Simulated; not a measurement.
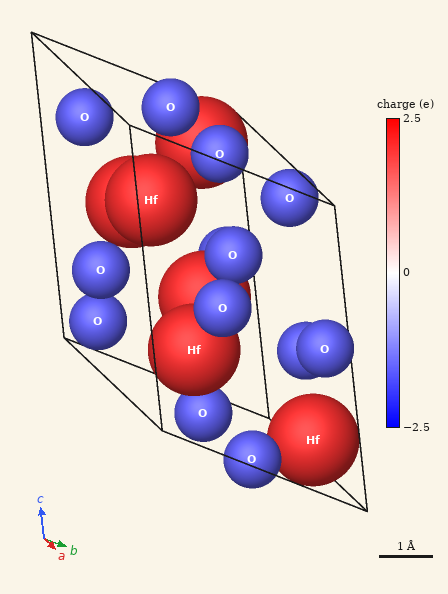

Spheres-only drawing of the structure, looking slightly off an axis. The simulation cell is outlined; an atom on or near a face, edge or corner is repeated at each equivalent position. The atoms of this Hf3O4 cell are coloured by their Bader charge.

Computational set-up: DFT, PAW plane waves, r2SCAN, E_cut = 500 eV, k-points on a 7×7×7 grid, Fermi-Dirac smearing of 0.029 eV, no spin polarisation.

**Interpret the colouring.**

Most positive: Hf; most negative: O. Charges: about Hf +2.0 e; O -1.5 e.

Shown is a generated cell, made by putting these elements into a known structure type (the compound may or may not exist in this form), as it stood before any relaxation. It went into a calculation with the program.

At this level of theory the cell isn't at rest (compressed, at 6 GPa and force components up to 0.9 eV/Å), so its distances can differ from those at equilibrium, the more so the softer the solid.

Cost: the run behind this (14 atoms in its input) needed 2.6 min of wall time on one thread (processor not recorded). The program was a development build.
